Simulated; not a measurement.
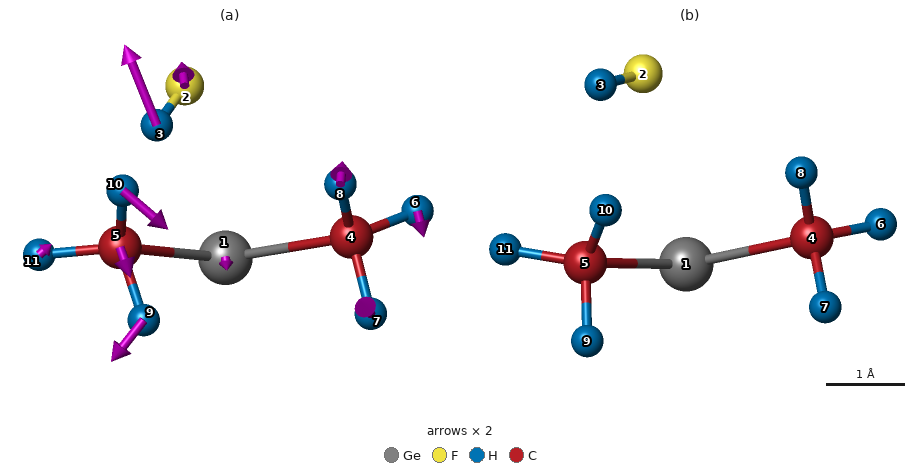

The structure of C₂H₇FGe (started from a transition state, displaced along its imaginary mode) before (left) and after (right) a relaxation, at one scale. The purple arrows give the displacements, 2 times their true length.

The picture is a ball-and-stick view, seen at a tilt.

Method: RKS PBE0-D4/def2-TZVP.

Input
```yaml
crystal:
  periodic: [false, false, false]
  atoms:
    - {symbol: Ge, position_ang: [-1.082941, -0.122789, 0.748383]}
    - {symbol: F, position_ang: [-0.111675, -2.034813, -0.086401]}
    - {symbol: H, position_ang: [-0.153272, -1.411232, -0.642123]}
    - {symbol: C, position_ang: [0.711835, 0.450024, 1.421222]}
    - {symbol: C, position_ang: [-0.663699, 0.187574, -1.256800]}
    - {symbol: H, position_ang: [0.910824, 0.054693, 2.420469]}
    - {symbol: H, position_ang: [0.660956, 1.543728, 1.506220]}
    - {symbol: H, position_ang: [1.544488, 0.197744, 0.759874]}
    - {symbol: H, position_ang: [-0.614046, 1.275741, -1.167202]}
    - {symbol: H, position_ang: [0.285102, -0.076928, -1.775324]}
    - {symbol: H, position_ang: [-1.487671, -0.063741, -1.928218]}
basis:
  gaussian: {orbitals: def2-TZVP}
hamiltonian: {xc: pbe0, dispersion: d4}
relax: {f_tol: 0.005, max_steps: 200}
```

Launched with:
```bash
dft run in.yaml --threads 8 --pin off --events-out ev --progress --plain --max-ram 19148MiB
```

What changed between the two?

Answer. Over 17 accepted moves (19 points after the start) the energy falls by 13.9 kcal/mol. Largest force component: 6.9 eV/Å at the start, 0.0036 eV/Å at the end. The line search rejected the trial steps at points 4, 13 of the run, counted from 0. H3 moves most after the best rigid fit: 0.56 Å. Largest moves by element: H 0.56 Å, F 0.22 Å, C 0.21 Å, Ge 0.09 Å. Among the contacts that change: Ge1–H3 2.111 → 2.707 Å, Ge1–F2 2.301 → 2.525 Å, F2–H3 0.836 → 0.927 Å, Ge1–C5 2.072 → 2.018 Å. Among the angles between lasting bonds that change: Ge1–C5–H9 94.5° → 105.8°, Ge1–C5–H10 126.0° → 115.1°, H10–C5–H11 107.6° → 110.2°.

Time and hardware: the PBE0-D4/def2-TZVP run behind this (11 atoms in its input) took 31 s on 8 threads of Arm Neoverse V1. The host was shared with other jobs. The program was a development build.
